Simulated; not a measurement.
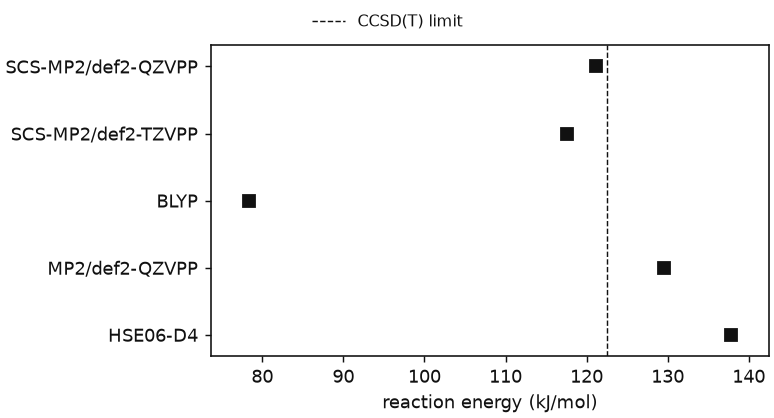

Electronic reaction energy of Si₂H₃OCl₂F (O[SiH2][Si](F)(Cl)Cl) → SiCl₂ (Cl[Si]Cl) [singlet] + SiH₃OF (O[SiH2]F) (SMILES in brackets) at several levels (functionals in def2-TZVPP unless a basis is named), isolated molecules at PBE0-D4 triple-zeta geometries, minima by their frequencies, no zero-point or thermal terms. The line is frozen-core CCSD(T) at the basis limit (MP2 extrapolated from triple and quadruple zeta, plus CCSD(T) less MP2 in a smaller set). No dispersion term is added to BLYP. The distance of SCS-MP2/def2-QZVPP, SCS-MP2/def2-TZVPP and MP2/def2-QZVPP to the limit includes basis error. The limit lies 5.4 kJ/mol from CCSD(T)/def2-TZVPP, so the line itself is uncertain by a part of that.

**What do zero-point energy and temperature add?**

Zero-point change −3.5 kJ/mol; at 298.15 K and 1 bar the CCSD(T) limit plus thermal terms gives an enthalpy of reaction of 118.4 and a free energy of 73.8 kJ/mol (harmonic PBE0-D4 modes, ideal gas).

**Give the values.**

```tsv
level	kJ/mol	less CCSD(T) limit
SCS-MP2/def2-QZVPP	121.1	−1.4
SCS-MP2/def2-TZVPP	117.6	−4.9
BLYP	78.4	−44.1
MP2/def2-QZVPP	129.6	7.1
HSE06-D4	137.8	15.2
CCSD(T) limit	122.5	0.0
```

Caveats: one conformer of each flexible molecule.
